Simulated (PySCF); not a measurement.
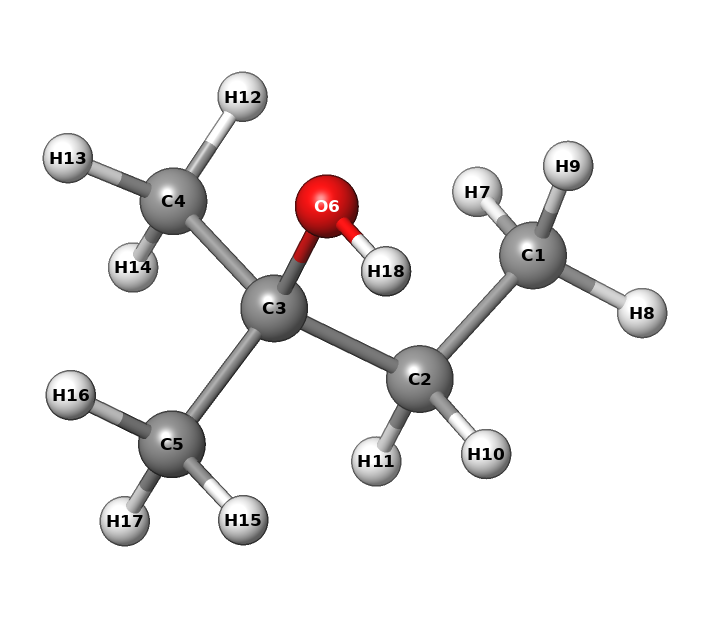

Computed geometry: PBE0-D3(BJ)/def2-TZVP optimisation. No frequency run is at hand to confirm it as a minimum. Electric field gradients from the ground-state density, PBE0/pcSseg-2 (PySCF 2.14.0), non-relativistic apart from any core potentials.

Give the largest field-gradient component, the quadrupole coupling constant and the asymmetry for 17O at O6 (Q = −25.6 mb), 2H at H7 (Q = 2.86 mb), 2H at H8 (Q = 2.86 mb), 2H at H9 (Q = 2.86 mb), 2H at H10 (Q = 2.86 mb).

```
atom  V_zz (a.u.)  e²qQ/h (MHz)     η
  O6       −1.859         11.18  0.89
  H7        0.287         0.193  0.02
  H8        0.287         0.193  0.02
  H9        0.284         0.191  0.02
 H10        0.275         0.185  0.03
```

Run time: the PBE0/pcSseg-2 NMR shielding run behind this (18 atoms in its input) took 95 s of wall time on 2 threads of AMD EPYC, with a peak memory of 2.8 GiB. The host was shared with other jobs, which can slow a run.
